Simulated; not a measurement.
**Run report: BSiH7, molecular dynamics (part 1 of 3)**

System: BSiH7.
Method: RKS revPBE-D4/def2-SVP.

It belongs to a series of runs on one base structure; here: dynamics from the highest image of the converged band. Figures and captions count atoms from 1; the log counts them from 0 in places.

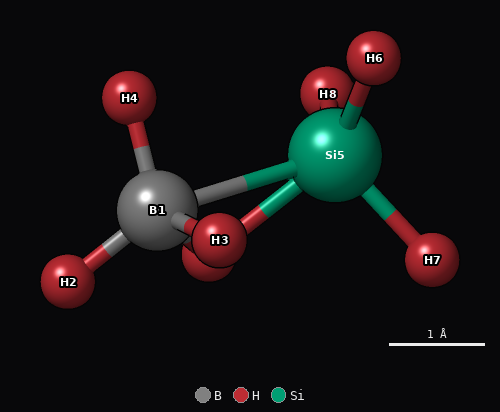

The input geometry (ball-and-stick view, seen at a tilt; atoms are numbered from 1 in the order of the input).

Results in brief

| quantity | value |
| --- | --- |
| outcome | finished |
| mean temperature over the second half | 177 K |
| trajectory | 200 steps, 100 fs |
| ensemble | nve |
| temperature in the input | 300.0 K |
| time step | 0.5 fs |
| potential energy (last step) | −8661.9834 eV |
| mean-field energy (last step) | −8661.5800 eV |
| largest force (length of the vector) (last step) | 1.130 eV/Å |
| hardware | 1 thread of INTEL XEON PLATINUM @ 2.30GHz (Emerald Rapids), 24 GiB of memory available, shared host |
| wall time | 2.6 min |
| peak memory | 0.13 GiB |

Remarks

So short a trajectory is not equilibrated.

Input file
```yaml
crystal:
  periodic: [false, false, false]
  atoms:
    - { symbol: B, position_ang: [-0.080921, -0.122771, 0.35248] }
    - { symbol: H, position_ang: [0.111882, 0.97906, 0.840401] }
    - { symbol: H, position_ang: [0.646106, -0.352191, -0.609937] }
    - { symbol: H, position_ang: [-1.272731, -0.395309, 0.241443] }
    - { symbol: Si, position_ang: [0.14942, -2.187702, 0.753729] }
    - { symbol: H, position_ang: [-0.402438, -2.759374, -0.516041] }
    - { symbol: H, position_ang: [1.577023, -2.628283, 0.918144] }
    - { symbol: H, position_ang: [-0.662579, -2.68607, 1.916406] }
    - { symbol: H, position_ang: [0.409939, -0.637159, 1.433175] }
basis:
  gaussian: { orbitals: def2-SVP }
hamiltonian:
  xc: revpbe
  dispersion: d4
md:
  timestep: 0.5
  n_steps: 200
  ensemble: nve
  temperature: 300.0
  initial_velocities: maxwell_boltzmann
  seed: 7811
```

Launched with:
```bash
dft run input.yaml --threads 1 --pin off --max-ram 2048MiB --backend cpu --events-out ev --progress --plain --runs-dir out
```

The program's output
```
Engine: dft, x86_64-unknown-linux-gnu
Functional definition: revPBE
  parameter kappa = 1.245
  parameter beta = 0.06672455060314922
  exchange = pbe_x(kappa = kappa, mu = beta*pi^2/3)
  correlation = pbe_c(beta = beta)
756 factors; their error is unknown
mean field evaluation 1: about -8658.2497 eV, gradient 3.1e1 eV
mean field evaluation 2: about -8656.6694 eV, gradient 3.6e1 eV
mean field evaluation 4: about -8661.7191 eV, gradient 1.2e0 eV
mean field evaluation 8: about -8661.6828 eV, gradient 2.2e-2 eV
mean field -8661.68283197 eV, -318.3109729753 hartree, gradient 3.3e-5 eV, S^2 0.000000; 0 other end points of the search recorded, 0 dependent functions left out
the calculation of the forces begins
reference -8661.68287329 eV, -318.3109744937 hartree; 13, 13 occupied and 54, 54 virtual orbitals, 756 factors
md step     0: t =     0.00 fs  T =   300.0 K  F+E_penalty+E_count = -8662.09042507 eV  E_kin = 0.271446 eV  conserved = -8661.81897907 eV  (23 SCF iters)
these checks for a lower state are left out or cut short: starts, cluster_reference, orbital_swaps, neighbouring_geometries, increment
756 factors; their error is unknown
mean field evaluation 16: about -8661.7177 eV, gradient 1.8e-3 eV
mean field -8661.67605573 eV, -318.3107239533 hartree, gradient 1.1e-5 eV, S^2 0.000000; 0 other end points of the search recorded, 0 dependent functions left out
the calculation of the forces begins
reference -8661.67609702 eV, -318.3107254707 hartree; 13, 13 occupied and 54, 54 virtual orbitals, 756 factors
md step     1: t =     0.50 fs  T =   293.2 K  F+E_penalty+E_count = -8662.08422224 eV  E_kin = 0.265266 eV  conserved = -8661.81895661 eV  (26 SCF iters, 3 dispersion substeps)
[... from here on the SCF iterations and repeated set-up lines of each step are left out, up to the last step ...]
md step     2: t =     1.00 fs  T =   273.5 K  F+E_penalty+E_count = -8662.06626490 eV  E_kin = 0.247454 eV  conserved = -8661.81881107 eV  (27 SCF iters, 3 dispersion substeps)
md step     3: t =     1.50 fs  T =   243.6 K  F+E_penalty+E_count = -8662.03900650 eV  E_kin = 0.220450 eV  conserved = -8661.81855674 eV  (27 SCF iters, 3 dispersion substeps)
md step     4: t =     2.00 fs  T =   208.1 K  F+E_penalty+E_count = -8662.00657279 eV  E_kin = 0.188335 eV  conserved = -8661.81823763 eV  (27 SCF iters, 3 dispersion substeps)
md step     5: t =     2.50 fs  T =   172.6 K  F+E_penalty+E_count = -8661.97406360 eV  E_kin = 0.156144 eV  conserved = -8661.81791934 eV  (26 SCF iters, 3 dispersion substeps)
md step     6: t =     3.00 fs  T =   142.4 K  F+E_penalty+E_count = -8661.94652577 eV  E_kin = 0.128852 eV  conserved = -8661.81767389 eV  (26 SCF iters, 3 dispersion substeps)
md step     7: t =     3.50 fs  T =   121.9 K  F+E_penalty+E_count = -8661.92783988 eV  E_kin = 0.110282 eV  conserved = -8661.81755769 eV  (26 SCF iters, 3 dispersion substeps)
md step     8: t =     4.00 fs  T =   113.0 K  F+E_penalty+E_count = -8661.91985472 eV  E_kin = 0.102262 eV  conserved = -8661.81759226 eV  (26 SCF iters, 3 dispersion substeps)
md step     9: t =     4.50 fs  T =   115.3 K  F+E_penalty+E_count = -8661.92205514 eV  E_kin = 0.104298 eV  conserved = -8661.81775753 eV  (27 SCF iters, 3 dispersion substeps)
md step    10: t =     5.00 fs  T =   125.8 K  F+E_penalty+E_count = -8661.93186397 eV  E_kin = 0.113863 eV  conserved = -8661.81800089 eV  (26 SCF iters, 3 dispersion substeps)
md step    11: t =     5.50 fs  T =   140.6 K  F+E_penalty+E_count = -8661.94544452 eV  E_kin = 0.127187 eV  conserved = -8661.81825702 eV  (26 SCF iters, 3 dispersion substeps)
md step    12: t =     6.00 fs  T =   155.0 K  F+E_penalty+E_count = -8661.95870842 eV  E_kin = 0.140240 eV  conserved = -8661.81846858 eV  (27 SCF iters, 3 dispersion substeps)
md step    13: t =     6.50 fs  T =   165.4 K  F+E_penalty+E_count = -8661.96821600 eV  E_kin = 0.149617 eV  conserved = -8661.81859939 eV  (27 SCF iters, 3 dispersion substeps)
md step    14: t =     7.00 fs  T =   169.2 K  F+E_penalty+E_count = -8661.97176220 eV  E_kin = 0.153125 eV  conserved = -8661.81863677 eV  (27 SCF iters, 3 dispersion substeps)
md step    15: t =     7.50 fs  T =   165.8 K  F+E_penalty+E_count = -8661.96859609 eV  E_kin = 0.150006 eV  conserved = -8661.81859030 eV  (27 SCF iters, 3 dispersion substeps)
md step    16: t =     8.00 fs  T =   155.7 K  F+E_penalty+E_count = -8661.95931968 eV  E_kin = 0.140842 eV  conserved = -8661.81847746 eV  (27 SCF iters, 3 dispersion substeps)
md step    17: t =     8.50 fs  T =   140.7 K  F+E_penalty+E_count = -8661.94559962 eV  E_kin = 0.127276 eV  conserved = -8661.81832399 eV  (24 SCF iters, 3 dispersion substeps)
md step    18: t =     9.00 fs  T =   123.4 K  F+E_penalty+E_count = -8661.92977359 eV  E_kin = 0.111618 eV  conserved = -8661.81815583 eV  (27 SCF iters, 3 dispersion substeps)
md step    19: t =     9.50 fs  T =   106.6 K  F+E_penalty+E_count = -8661.91444246 eV  E_kin = 0.096446 eV  conserved = -8661.81799636 eV  (27 SCF iters, 3 dispersion substeps)
md step    20: t =    10.00 fs  T =    93.1 K  F+E_penalty+E_count = -8661.90209051 eV  E_kin = 0.084225 eV  conserved = -8661.81786542 eV  (26 SCF iters, 3 dispersion substeps)
md step    21: t =    10.50 fs  T =    85.1 K  F+E_penalty+E_count = -8661.89475857 eV  E_kin = 0.076980 eV  conserved = -8661.81777887 eV  (27 SCF iters, 3 dispersion substeps)
md step    22: t =    11.00 fs  T =    84.0 K  F+E_penalty+E_count = -8661.89378665 eV  E_kin = 0.076039 eV  conserved = -8661.81774719 eV  (27 SCF iters, 3 dispersion substeps)
md step    23: t =    11.50 fs  T =    90.5 K  F+E_penalty+E_count = -8661.89964430 eV  E_kin = 0.081869 eV  conserved = -8661.81777496 eV  (26 SCF iters, 3 dispersion substeps)
md step    24: t =    12.00 fs  T =   103.9 K  F+E_penalty+E_count = -8661.91186310 eV  E_kin = 0.094004 eV  conserved = -8661.81785916 eV  (27 SCF iters, 3 dispersion substeps)
md step    25: t =    12.50 fs  T =   122.8 K  F+E_penalty+E_count = -8661.92908577 eV  E_kin = 0.111096 eV  conserved = -8661.81798981 eV  (26 SCF iters, 3 dispersion substeps)
md step    26: t =    13.00 fs  T =   144.9 K  F+E_penalty+E_count = -8661.94923020 eV  E_kin = 0.131080 eV  conserved = -8661.81815026 eV  (27 SCF iters, 3 dispersion substeps)
md step    27: t =    13.50 fs  T =   167.4 K  F+E_penalty+E_count = -8661.96975763 eV  E_kin = 0.151438 eV  conserved = -8661.81831943 eV  (27 SCF iters, 3 dispersion substeps)
md step    28: t =    14.00 fs  T =   187.4 K  F+E_penalty+E_count = -8661.98801466 eV  E_kin = 0.169541 eV  conserved = -8661.81847363 eV  (27 SCF iters, 3 dispersion substeps)
md step    29: t =    14.50 fs  T =   202.3 K  F+E_penalty+E_count = -8662.00161140 eV  E_kin = 0.183021 eV  conserved = -8661.81859021 eV  (27 SCF iters, 3 dispersion substeps)
md step    30: t =    15.00 fs  T =   210.1 K  F+E_penalty+E_count = -8662.00878420 eV  E_kin = 0.190135 eV  conserved = -8661.81864965 eV  (26 SCF iters, 3 dispersion substeps)
md step    31: t =    15.50 fs  T =   210.0 K  F+E_penalty+E_count = -8662.00869547 eV  E_kin = 0.190056 eV  conserved = -8661.81863907 eV  (26 SCF iters, 3 dispersion substeps)
md step    32: t =    16.00 fs  T =   202.3 K  F+E_penalty+E_count = -8662.00162269 eV  E_kin = 0.183065 eV  conserved = -8661.81855785 eV  (26 SCF iters, 3 dispersion substeps)
md step    33: t =    16.50 fs  T =   188.5 K  F+E_penalty+E_count = -8661.98898128 eV  E_kin = 0.170568 eV  conserved = -8661.81841313 eV  (27 SCF iters, 3 dispersion substeps)
md step    34: t =    17.00 fs  T =   171.2 K  F+E_penalty+E_count = -8661.97317199 eV  E_kin = 0.154945 eV  conserved = -8661.81822741 eV  (27 SCF iters, 3 dispersion substeps)
md step    35: t =    17.50 fs  T =   153.8 K  F+E_penalty+E_count = -8661.95721802 eV  E_kin = 0.139184 eV  conserved = -8661.81803399 eV  (24 SCF iters, 3 dispersion substeps)
md step    36: t =    18.00 fs  T =   139.7 K  F+E_penalty+E_count = -8661.94423113 eV  E_kin = 0.126358 eV  conserved = -8661.81787282 eV  (26 SCF iters, 3 dispersion substeps)
md step    37: t =    18.50 fs  T =   131.5 K  F+E_penalty+E_count = -8661.93678452 eV  E_kin = 0.119003 eV  conserved = -8661.81778104 eV  (26 SCF iters, 3 dispersion substeps)
md step    38: t =    19.00 fs  T =   131.0 K  F+E_penalty+E_count = -8661.93633898 eV  E_kin = 0.118558 eV  conserved = -8661.81778142 eV  (27 SCF iters, 3 dispersion substeps)
md step    39: t =    19.50 fs  T =   138.2 K  F+E_penalty+E_count = -8661.94289596 eV  E_kin = 0.125022 eV  conserved = -8661.81787366 eV  (27 SCF iters, 3 dispersion substeps)
md step    40: t =    20.00 fs  T =   151.4 K  F+E_penalty+E_count = -8661.95500425 eV  E_kin = 0.136971 eV  conserved = -8661.81803374 eV  (27 SCF iters, 3 dispersion substeps)
md step    41: t =    20.50 fs  T =   167.9 K  F+E_penalty+E_count = -8661.97013017 eV  E_kin = 0.151908 eV  conserved = -8661.81822176 eV  (26 SCF iters, 3 dispersion substeps)
md step    42: t =    21.00 fs  T =   184.4 K  F+E_penalty+E_count = -8661.98527020 eV  E_kin = 0.166875 eV  conserved = -8661.81839542 eV  (27 SCF iters, 3 dispersion substeps)
md step    43: t =    21.50 fs  T =   197.9 K  F+E_penalty+E_count = -8661.99760945 eV  E_kin = 0.179088 eV  conserved = -8661.81852162 eV  (26 SCF iters, 3 dispersion substeps)
md step    44: t =    22.00 fs  T =   206.1 K  F+E_penalty+E_count = -8662.00504788 eV  E_kin = 0.186466 eV  conserved = -8661.81858228 eV  (26 SCF iters, 3 dispersion substeps)
md step    45: t =    22.50 fs  T =   207.7 K  F+E_penalty+E_count = -8662.00649715 eV  E_kin = 0.187922 eV  conserved = -8661.81857501 eV  (26 SCF iters, 3 dispersion substeps)
md step    46: t =    23.00 fs  T =   202.7 K  F+E_penalty+E_count = -8662.00193802 eV  E_kin = 0.183429 eV  conserved = -8661.81850889 eV  (26 SCF iters, 3 dispersion substeps)
md step    47: t =    23.50 fs  T =   192.2 K  F+E_penalty+E_count = -8661.99229171 eV  E_kin = 0.173891 eV  conserved = -8661.81840096 eV  (26 SCF iters, 3 dispersion substeps)
md step    48: t =    24.00 fs  T =   177.8 K  F+E_penalty+E_count = -8661.97916862 eV  E_kin = 0.160899 eV  conserved = -8661.81826965 eV  (27 SCF iters, 3 dispersion substeps)
md step    49: t =    24.50 fs  T =   161.8 K  F+E_penalty+E_count = -8661.96456714 eV  E_kin = 0.146431 eV  conserved = -8661.81813566 eV  (27 SCF iters, 3 dispersion substeps)
md step    50: t =    25.00 fs  T =   146.5 K  F+E_penalty+E_count = -8661.95055758 eV  E_kin = 0.132541 eV  conserved = -8661.81801630 eV  (27 SCF iters, 3 dispersion substeps)
md step    51: t =    25.50 fs  T =   133.8 K  F+E_penalty+E_count = -8661.93899938 eV  E_kin = 0.121073 eV  conserved = -8661.81792596 eV  (26 SCF iters, 3 dispersion substeps)
md step    52: t =    26.00 fs  T =   125.4 K  F+E_penalty+E_count = -8661.93131089 eV  E_kin = 0.113437 eV  conserved = -8661.81787410 eV  (27 SCF iters, 3 dispersion substeps)
md step    53: t =    26.50 fs  T =   122.1 K  F+E_penalty+E_count = -8661.92831717 eV  E_kin = 0.110453 eV  conserved = -8661.81786416 eV  (27 SCF iters, 3 dispersion substeps)
md step    54: t =    27.00 fs  T =   124.1 K  F+E_penalty+E_count = -8661.93018995 eV  E_kin = 0.112296 eV  conserved = -8661.81789390 eV  (24 SCF iters, 3 dispersion substeps)
md step    55: t =    27.50 fs  T =   131.0 K  F+E_penalty+E_count = -8661.93648049 eV  E_kin = 0.118524 eV  conserved = -8661.81795610 eV  (27 SCF iters, 3 dispersion substeps)
md step    56: t =    28.00 fs  T =   141.7 K  F+E_penalty+E_count = -8661.94623223 eV  E_kin = 0.128192 eV  conserved = -8661.81804027 eV  (27 SCF iters, 3 dispersion substeps)
md step    57: t =    28.50 fs  T =   154.7 K  F+E_penalty+E_count = -8661.95814461 eV  E_kin = 0.140009 eV  conserved = -8661.81813518 eV  (28 SCF iters, 3 dispersion substeps)
md step    58: t =    29.00 fs  T =   168.6 K  F+E_penalty+E_count = -8661.97075066 eV  E_kin = 0.152520 eV  conserved = -8661.81823106 eV  (28 SCF iters, 3 dispersion substeps)
md step    59: t =    29.50 fs  T =   181.5 K  F+E_penalty+E_count = -8661.98257456 eV  E_kin = 0.164254 eV  conserved = -8661.81832068 eV  (27 SCF iters, 3 dispersion substeps)
md step    60: t =    30.00 fs  T =   192.1 K  F+E_penalty+E_count = -8661.99225337 eV  E_kin = 0.173855 eV  conserved = -8661.81839876 eV  (26 SCF iters, 3 dispersion substeps)
md step    61: t =    30.50 fs  T =   199.1 K  F+E_penalty+E_count = -8661.99863214 eV  E_kin = 0.180173 eV  conserved = -8661.81845931 eV  (27 SCF iters, 3 dispersion substeps)
md step    62: t =    31.00 fs  T =   201.6 K  F+E_penalty+E_count = -8662.00086404 eV  E_kin = 0.182372 eV  conserved = -8661.81849177 eV  (28 SCF iters, 3 dispersion substeps)
md step    63: t =    31.50 fs  T =   199.0 K  F+E_penalty+E_count = -8661.99855519 eV  E_kin = 0.180069 eV  conserved = -8661.81848666 eV  (27 SCF iters, 3 dispersion substeps)
md step    64: t =    32.00 fs  T =   191.7 K  F+E_penalty+E_count = -8661.99193112 eV  E_kin = 0.173499 eV  conserved = -8661.81843214 eV  (27 SCF iters, 3 dispersion substeps)
md step    65: t =    32.50 fs  T =   180.9 K  F+E_penalty+E_count = -8661.98199040 eV  E_kin = 0.163665 eV  conserved = -8661.81832557 eV  (27 SCF iters, 3 dispersion substeps)
md step    66: t =    33.00 fs  T =   168.4 K  F+E_penalty+E_count = -8661.97052238 eV  E_kin = 0.152343 eV  conserved = -8661.81817924 eV  (27 SCF iters, 3 dispersion substeps)
md step    67: t =    33.50 fs  T =   156.8 K  F+E_penalty+E_count = -8661.95989524 eV  E_kin = 0.141872 eV  conserved = -8661.81802303 eV  (27 SCF iters, 3 dispersion substeps)
md step    68: t =    34.00 fs  T =   148.9 K  F+E_penalty+E_count = -8661.95258819 eV  E_kin = 0.134691 eV  conserved = -8661.81789691 eV  (26 SCF iters, 3 dispersion substeps)
md step    69: t =    34.50 fs  T =   146.7 K  F+E_penalty+E_count = -8661.95057487 eV  E_kin = 0.132736 eV  conserved = -8661.81783842 eV  (27 SCF iters, 3 dispersion substeps)
md step    70: t =    35.00 fs  T =   151.3 K  F+E_penalty+E_count = -8661.95475852 eV  E_kin = 0.136891 eV  conserved = -8661.81786727 eV  (26 SCF iters, 3 dispersion substeps)
md step    71: t =    35.50 fs  T =   162.1 K  F+E_penalty+E_count = -8661.96467454 eV  E_kin = 0.146697 eV  conserved = -8661.81797754 eV  (26 SCF iters, 3 dispersion substeps)
md step    72: t =    36.00 fs  T =   177.3 K  F+E_penalty+E_count = -8661.97857341 eV  E_kin = 0.160432 eV  conserved = -8661.81814172 eV  (23 SCF iters, 3 dispersion substeps)
md step    73: t =    36.50 fs  T =   194.0 K  F+E_penalty+E_count = -8661.99384209 eV  E_kin = 0.175522 eV  conserved = -8661.81832047 eV  (26 SCF iters, 3 dispersion substeps)
md step    74: t =    37.00 fs  T =   209.0 K  F+E_penalty+E_count = -8662.00761079 eV  E_kin = 0.189136 eV  conserved = -8661.81847523 eV  (26 SCF iters, 3 dispersion substeps)
md step    75: t =    37.50 fs  T =   219.7 K  F+E_penalty+E_count = -8662.01735478 eV  E_kin = 0.198777 eV  conserved = -8661.81857779 eV  (26 SCF iters, 3 dispersion substeps)
md step    76: t =    38.00 fs  T =   224.1 K  F+E_penalty+E_count = -8662.02134456 eV  E_kin = 0.202730 eV  conserved = -8661.81861452 eV  (26 SCF iters, 3 dispersion substeps)
md step    77: t =    38.50 fs  T =   221.4 K  F+E_penalty+E_count = -8662.01887587 eV  E_kin = 0.200290 eV  conserved = -8661.81858612 eV  (26 SCF iters, 3 dispersion substeps)
md step    78: t =    39.00 fs  T =   212.0 K  F+E_penalty+E_count = -8662.01028085 eV  E_kin = 0.191778 eV  conserved = -8661.81850265 eV  (26 SCF iters, 3 dispersion substeps)
md step    79: t =    39.50 fs  T =   197.2 K  F+E_penalty+E_count = -8661.99677361 eV  E_kin = 0.178392 eV  conserved = -8661.81838138 eV  (26 SCF iters, 3 dispersion substeps)
md step    80: t =    40.00 fs  T =   179.0 K  F+E_penalty+E_count = -8661.98018787 eV  E_kin = 0.161946 eV  conserved = -8661.81824192 eV  (26 SCF iters, 3 dispersion substeps)
md step    81: t =    40.50 fs  T =   159.8 K  F+E_penalty+E_count = -8661.96267281 eV  E_kin = 0.144570 eV  conserved = -8661.81810310 eV  (26 SCF iters, 3 dispersion substeps)
md step    82: t =    41.00 fs  T =   141.9 K  F+E_penalty+E_count = -8661.94639354 eV  E_kin = 0.128413 eV  conserved = -8661.81798074 eV  (27 SCF iters, 3 dispersion substeps)
md step    83: t =    41.50 fs  T =   127.5 K  F+E_penalty+E_count = -8661.93327044 eV  E_kin = 0.115383 eV  conserved = -8661.81788788 eV  (26 SCF iters, 3 dispersion substeps)
md step    84: t =    42.00 fs  T =   118.2 K  F+E_penalty+E_count = -8661.92477207 eV  E_kin = 0.106939 eV  conserved = -8661.81783264 eV  (26 SCF iters, 3 dispersion substeps)
md step    85: t =    42.50 fs  T =   114.9 K  F+E_penalty+E_count = -8661.92177573 eV  E_kin = 0.103956 eV  conserved = -8661.81781957 eV  (27 SCF iters, 3 dispersion substeps)
md step    86: t =    43.00 fs  T =   117.9 K  F+E_penalty+E_count = -8661.92449079 eV  E_kin = 0.106641 eV  conserved = -8661.81784974 eV  (26 SCF iters, 3 dispersion substeps)
md step    87: t =    43.50 fs  T =   126.6 K  F+E_penalty+E_count = -8661.93244057 eV  E_kin = 0.114519 eV  conserved = -8661.81792108 eV  (26 SCF iters, 3 dispersion substeps)
md step    88: t =    44.00 fs  T =   139.8 K  F+E_penalty+E_count = -8661.94449738 eV  E_kin = 0.126469 eV  conserved = -8661.81802860 eV  (26 SCF iters, 3 dispersion substeps)
md step    89: t =    44.50 fs  T =   155.6 K  F+E_penalty+E_count = -8661.95897001 eV  E_kin = 0.140806 eV  conserved = -8661.81816369 eV  (26 SCF iters, 3 dispersion substeps)
md step    90: t =    45.00 fs  T =   171.8 K  F+E_penalty+E_count = -8661.97375447 eV  E_kin = 0.155442 eV  conserved = -8661.81831248 eV  (23 SCF iters, 3 dispersion substeps)
md step    91: t =    45.50 fs  T =   185.8 K  F+E_penalty+E_count = -8661.98656583 eV  E_kin = 0.168111 eV  conserved = -8661.81845455 eV  (27 SCF iters, 3 dispersion substeps)
md step    92: t =    46.00 fs  T =   195.3 K  F+E_penalty+E_count = -8661.99526527 eV  E_kin = 0.176701 eV  conserved = -8661.81856424 eV  (26 SCF iters, 3 dispersion substeps)
md step    93: t =    46.50 fs  T =   198.6 K  F+E_penalty+E_count = -8661.99826706 eV  E_kin = 0.179654 eV  conserved = -8661.81861336 eV  (26 SCF iters, 3 dispersion substeps)
md step    94: t =    47.00 fs  T =   194.9 K  F+E_penalty+E_count = -8661.99496792 eV  E_kin = 0.176389 eV  conserved = -8661.81857854 eV  (26 SCF iters, 3 dispersion substeps)
md step    95: t =    47.50 fs  T =   185.3 K  F+E_penalty+E_count = -8661.98608541 eV  E_kin = 0.167633 eV  conserved = -8661.81845250 eV  (26 SCF iters, 3 dispersion substeps)
md step    96: t =    48.00 fs  T =   171.9 K  F+E_penalty+E_count = -8661.97375240 eV  E_kin = 0.155502 eV  conserved = -8661.81825079 eV  (27 SCF iters, 3 dispersion substeps)
md step    97: t =    48.50 fs  T =   158.3 K  F+E_penalty+E_count = -8661.96124631 eV  E_kin = 0.143231 eV  conserved = -8661.81801496 eV  (26 SCF iters, 3 dispersion substeps)
md step    98: t =    49.00 fs  T =   148.7 K  F+E_penalty+E_count = -8661.95232311 eV  E_kin = 0.134517 eV  conserved = -8661.81780569 eV  (26 SCF iters, 3 dispersion substeps)
md step    99: t =    49.50 fs  T =   146.5 K  F+E_penalty+E_count = -8661.95028310 eV  E_kin = 0.132600 eV  conserved = -8661.81768292 eV  (26 SCF iters, 3 dispersion substeps)
```
